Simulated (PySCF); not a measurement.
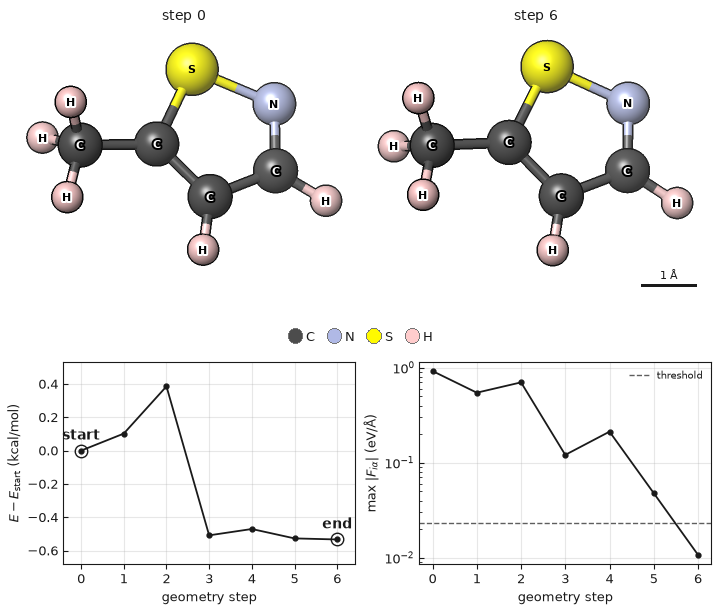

First and last geometry of a relaxation of C4H5NS, with the history of the run. The picture is a ball-and-stick view, seen from a free direction.

The start comes from MMFF94s.

The calculation used PySCF, PBE0-D3(BJ)/def2-SVP geometry optimisation, gas phase. 

Question: What do the curves and the structures tell?

Answer: It converged. The atom that moves furthest after the best rigid fit is an H atom (0.16 Å). By element the largest moves are H 0.16 Å, S 0.10 Å, N 0.06 Å, C 0.04 Å. Near-neighbour distances that change, for instance: C–N 1.330 → 1.312 Å, C–S 1.713 → 1.722 Å, C–H 1.082 → 1.091 Å, C–C 1.483 → 1.491 Å. Bond angles that change, for instance: C–C–S 121.2° → 123.3°. The energy falls by 0.53 kcal/mol in 6 geometry steps. Largest force component: 0.92 eV/Å at the start, 0.011 eV/Å at the end.

The PBE0-D3(BJ)/def2-SVP geometry optimisation behind this (11 atoms in its input) took 30 s of wall time on one thread (processor not recorded).
